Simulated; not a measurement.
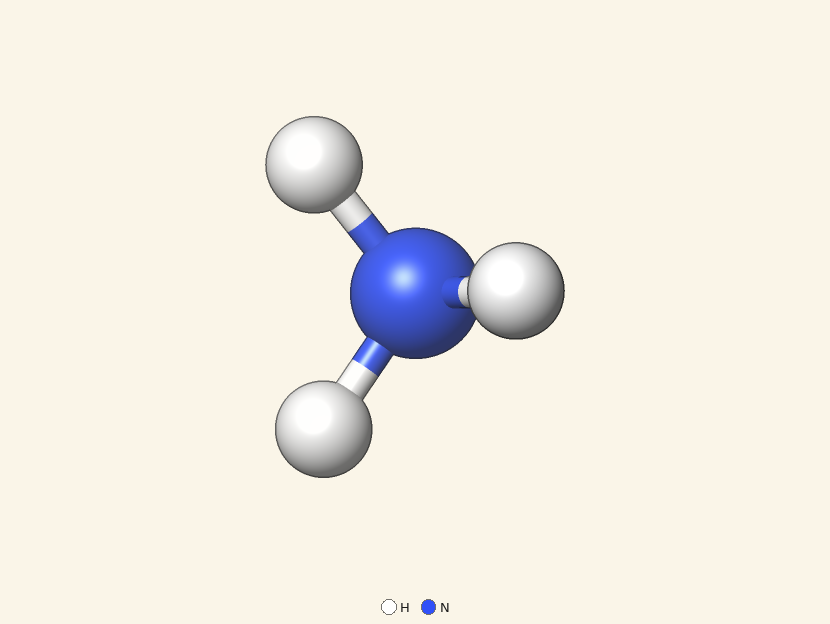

The picture comes from a calculation with the program.

A ball-and-stick model of a molecule. Every bond is drawn as one stick, whatever its order.

Which formula does it have?

Answer. NH3, 4 atoms: 1 nitrogen and 3 hydrogen.

How many bonds of each kind are drawn?

Answer. 3 N–H. Sticks follow a distance rule.

Run time: the PBE0-D4/def2-TZVP relaxation behind this (4 atoms in its input) needed 0.6 s of wall time on 4 threads of Arm Neoverse V1. The host was shared, and the program was a development build.
